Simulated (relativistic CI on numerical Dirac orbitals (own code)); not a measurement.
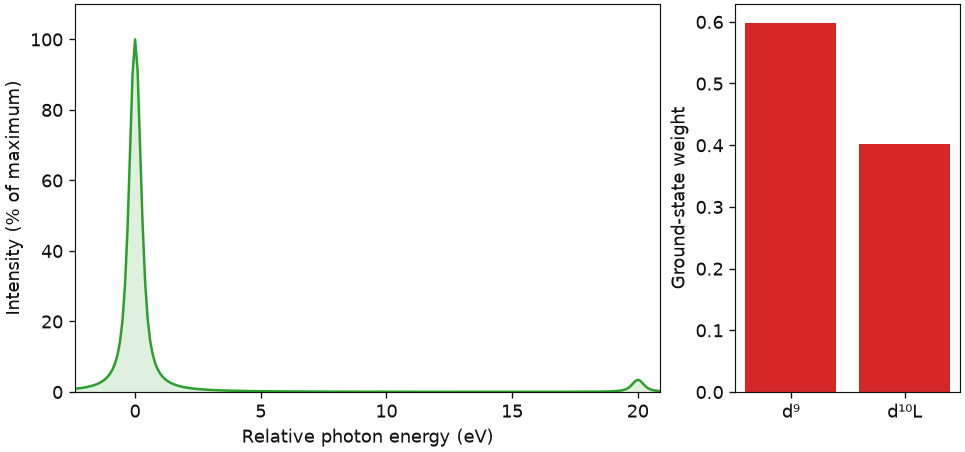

L₂,₃ X-ray absorption of nominal Cu²⁺ (d⁹) with Δ = 0.5, U_dd = 5.9, U_pd = 9.7, 10Dq = −0.15 (ligand 0), V(eg) = 0.95, V(t2g) = −1.61 eV, final-state hopping scaled by 0.9. Charge-transfer multiplet model of a cubic metal–ligand cluster, up to 1 ligand hole (L), atomic integrals computed for Dirac–Coulomb–Breit ions and scaled by 0.8, 300 K, Voigt broadening (Lorentzian 0.4 eV, Gaussian 0.3 eV). Energies are counted from the highest peak in the lower part of the range.

> What does the figure show?

The main maxima lie at 0.0 eV (100), heights in % of the largest. The features below about 15 eV belong to the L₃ edge, those above mostly to the L₂ edge. The ground state is 60 % d⁹ and 40 % d¹⁰L, with 9.40 d electrons and S = 0.50.
